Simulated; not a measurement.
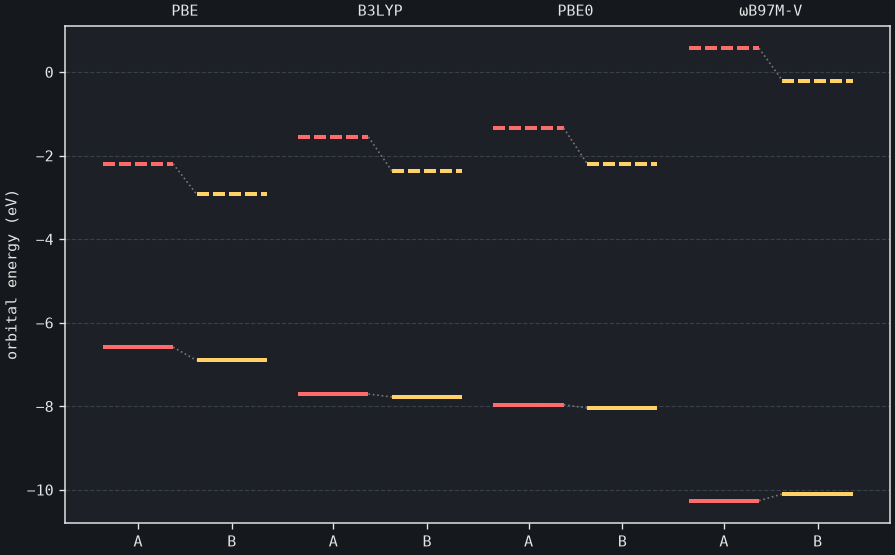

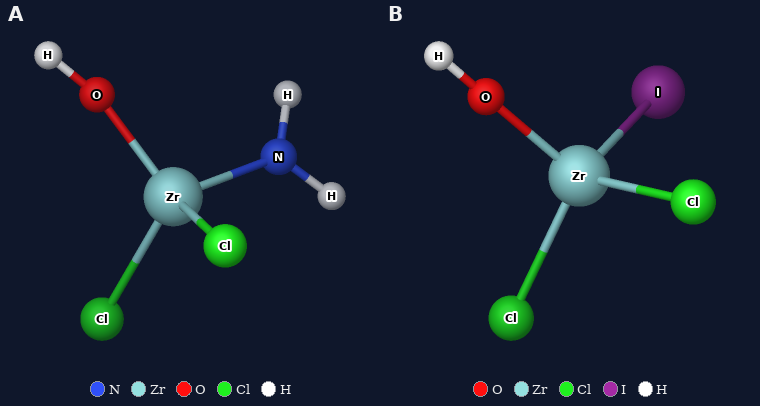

One change: A, ZrNH₃OCl₂ (SMILES [NH2][Zr]([OH])([Cl])[Cl]), becomes B, ZrHOICl₂ (SMILES [OH][Zr]([Cl])([Cl])[I]). NH₂ on Zr is replaced by I. HOMO (solid) and LUMO (dashed) computed in def2-TZVPP at PBE0-D4/def2-TZVP geometries, both minima by their frequencies, gas phase. Empty levels above zero depend strongly on the basis.

What does the change do to HOMO and LUMO?

PBE: the HOMO falls by 0.32 eV, the LUMO falls by 0.73 eV, and the separation goes from 4.39 to 3.98 eV. B3LYP: the HOMO falls by 0.07 eV, the LUMO falls by 0.81 eV, and the separation goes from 6.15 to 5.41 eV. PBE0: the HOMO falls by 0.08 eV, the LUMO falls by 0.85 eV, and the separation goes from 6.63 to 5.85 eV. ωB97M-V: the HOMO rises by 0.16 eV, the LUMO falls by 0.78 eV, and the separation goes from 10.83 to 9.90 eV.

Do the functionals agree on the effect?

Not on every direction; the HOMO shift lies between −0.32 and 0.16 eV and the LUMO shift between −0.85 and −0.73 eV, while the separations themselves differ by up to 6.4 eV between functionals.

Known limits of this run: core potentials past krypton; spin-orbit coupling is left out, and with I it can shift these values.
